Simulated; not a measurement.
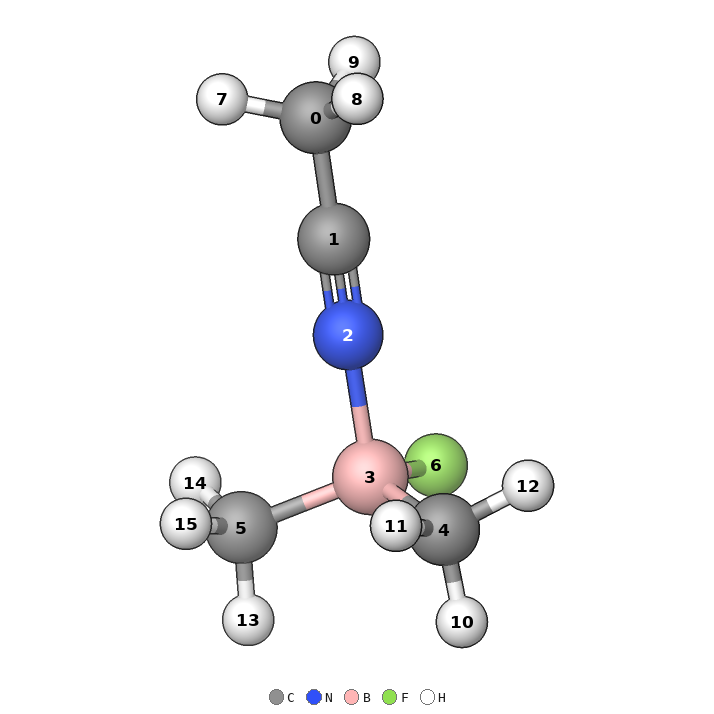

The structure as it stands in the input. Atoms are numbered from 0, in the order of the input.

Input:

```yaml
crystal:
  periodic: [false, false, false]
  atoms:
    - {symbol: C, position_ang: [1.745577, 0.480188, 2.563707]}
    - {symbol: C, position_ang: [0.994922, 0.390262, 1.334679]}
    - {symbol: N, position_ang: [0.402920, 0.322655, 0.361429]}
    - {symbol: B, position_ang: [-0.467320, 0.236222, -1.088688]}
    - {symbol: C, position_ang: [0.091321, -1.085112, -1.802751]}
    - {symbol: C, position_ang: [-2.001586, 0.232227, -0.626384]}
    - {symbol: F, position_ang: [-0.078453, 1.417998, -1.720070]}
    - {symbol: H, position_ang: [1.066231, 0.436700, 3.416270]}
    - {symbol: H, position_ang: [2.455488, -0.345964, 2.625152]}
    - {symbol: H, position_ang: [2.291348, 1.424693, 2.587811]}
    - {symbol: H, position_ang: [-0.425107, -1.210669, -2.759986]}
    - {symbol: H, position_ang: [-0.086381, -1.995545, -1.221762]}
    - {symbol: H, position_ang: [1.162275, -1.022664, -2.020708]}
    - {symbol: H, position_ang: [-2.635534, 0.180940, -1.517588]}
    - {symbol: H, position_ang: [-2.278781, 1.143200, -0.086370]}
    - {symbol: H, position_ang: [-2.259819, -0.627731, -0.000441]}
basis:
  gaussian: {orbitals: "6-31G*"}
hamiltonian: {xc: {name: r2SCAN}}
md: {timestep: 0.5 fs, n_steps: 30, ensemble: nvt_langevin, temperature: 700, initial_velocities: maxwell_boltzmann, friction: 0.01, seed: 641}
```

Command:

```sh
dft run in.yaml --threads 4 --pin off --events-out ev --progress --plain --max-ram 11315MiB
```

What the program printed (its end):

```
mean field -9173.35764730 eV, -337.1146756130 hartree, gradient 2.8e-5 eV, S^2 0.000000; 1 other end points of the search recorded, 0 dependent functions left out
the calculation of the forces begins
reference -9173.35765561 eV, -337.1146759185 hartree; 27, 27 occupied and 96, 96 virtual orbitals, 1509 factors
md step    30: t =    15.00 fs  T =   475.3 K  F+E_penalty+E_count = -9173.35764730 eV  E_kin = 0.983096 eV  (32 SCF iters)
Total energy: -9173.35765561 eV, -337.1146759185 hartree
Atom 0 at     1.744363     0.447346     2.515867 Å, force     1.230699    -2.403772     1.024814 eV/Å
Atom 1 at     0.843125     0.282823     1.408203 Å, force     0.755776     0.609207    -0.544428 eV/Å
Atom 2 at     0.405813     0.355908     0.336982 Å, force    -0.396297    -0.840255     0.615210 eV/Å
Atom 3 at    -0.434996     0.231489    -1.083614 Å, force     0.807136     1.995274     0.257071 eV/Å
Atom 4 at     0.074887    -1.044387    -1.787999 Å, force     1.344780    -3.002542    -1.003438 eV/Å
Atom 5 at    -1.949623     0.223507    -0.642146 Å, force    -1.960716    -0.105770    -0.728596 eV/Å
Atom 6 at     0.021179     1.450102    -1.664109 Å, force    -0.514078    -0.211398    -0.186662 eV/Å
Atom 7 at     1.296946     0.482681     3.491067 Å, force    -0.837176     0.490466     0.499746 eV/Å
Atom 8 at     2.436901    -0.454328     2.675590 Å, force    -0.857219     0.860007    -0.821744 eV/Å
Atom 9 at     2.399344     1.281754     2.378765 Å, force     0.282144     0.879206    -0.280476 eV/Å
Atom 10 at    -0.573687    -1.326079    -2.688800 Å, force     0.778324     0.305550     1.092467 eV/Å
Atom 11 at     0.056662    -1.921578    -1.068071 Å, force    -0.491087     0.553978    -0.673807 eV/Å
Atom 12 at     1.170602    -1.111349    -2.120420 Å, force    -1.285428     0.676033     0.133419 eV/Å
Atom 13 at    -2.504465     0.364355    -1.654555 Å, force     0.524068    -0.770957     1.418938 eV/Å
Atom 14 at    -2.291515     1.147493    -0.106210 Å, force     0.364207    -0.809330     0.162172 eV/Å
Atom 15 at    -2.276215    -0.760353    -0.104829 Å, force     0.254867     1.774302    -0.964689 eV/Å
Dipole moment:     0.671913    -0.170751     1.350472 e Å
```

The calculation finished and met its thresholds.
